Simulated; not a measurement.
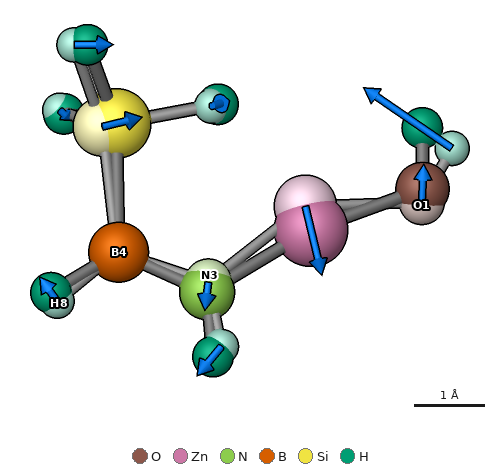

This is a relaxation of ZnBSiNH6O. The starting structure is drawn faded, the final one solid; blue arrows show the displacements, magnified 3 times. The two geometries are superimposed by the best rigid fit.

The picture is a ball-and-stick view, seen at a tilt.

The start comes from GFN2-xTB.

Level of theory: RKS PBE0-D4/def2-TZVP.

Input
```yaml
crystal:
  periodic: [false, false, false]
  atoms:
    - {symbol: O, position_ang: [-2.988310, 0.864070, 0.662530]}
    - {symbol: Zn, position_ang: [-1.321310, 0.607130, 0.275200]}
    - {symbol: N, position_ang: [0.120220, 1.139220, -0.817980]}
    - {symbol: B, position_ang: [1.272420, 0.383880, -0.875610]}
    - {symbol: Si, position_ang: [1.225290, -1.193230, 0.280920]}
    - {symbol: H, position_ang: [-3.478160, 0.360930, 1.307170]}
    - {symbol: H, position_ang: [0.068900, 1.973410, -1.389010]}
    - {symbol: H, position_ang: [2.152910, 0.723360, -1.582100]}
    - {symbol: H, position_ang: [1.124290, -2.562090, -0.248930]}
    - {symbol: H, position_ang: [2.067470, -1.339520, 1.477850]}
    - {symbol: H, position_ang: [-0.243700, -0.957150, 0.909960]}
basis:
  gaussian: {orbitals: def2-TZVP}
hamiltonian: {xc: pbe0, dispersion: d4}
relax: {f_tol: 0.005, max_steps: 150}
```

Launched with:
```bash
dft run in.yaml --threads 4 --pin off --events-out ev --progress --plain --max-ram 10444MiB
```

### Atoms of which element are displaced furthest, and by how much?

Hydrogen: up to 0.52 Å, against 0.35 Å for zinc.

### Describe the change and its energy.

Over 10 accepted moves (12 points after the start) the energy falls by 25.6 kJ/mol. The largest force component goes from 1.2 to 0.0036 eV/Å. The line search rejected the trial steps at points 4, 8 of the run, counted from 0. H6 moves most after the best rigid fit: 0.52 Å. By element the largest moves are H 0.52 Å, Zn 0.35 Å, Si 0.21 Å, O 0.19 Å, N 0.15 Å, B 0.03 Å. Near-neighbour distances that change, for instance: Zn2–H11 2.003 → 2.312 Å, Si5–H11 1.615 → 1.523 Å, Zn2–Si5 3.119 → 3.184 Å, B4–Si5 1.956 → 2.021 Å. Among the angles between lasting bonds that change: O1–Zn2–N3 145.5° → 169.1°, Zn2–O1–H6 124.6° → 114.5°, B4–Si5–H11 97.7° → 104.0°.

The PBE0-D4/def2-TZVP relaxation behind this (11 atoms in its input) took 1.8 min of wall time on 4 threads of Arm Neoverse N1. The host was shared, and the program was a development build.
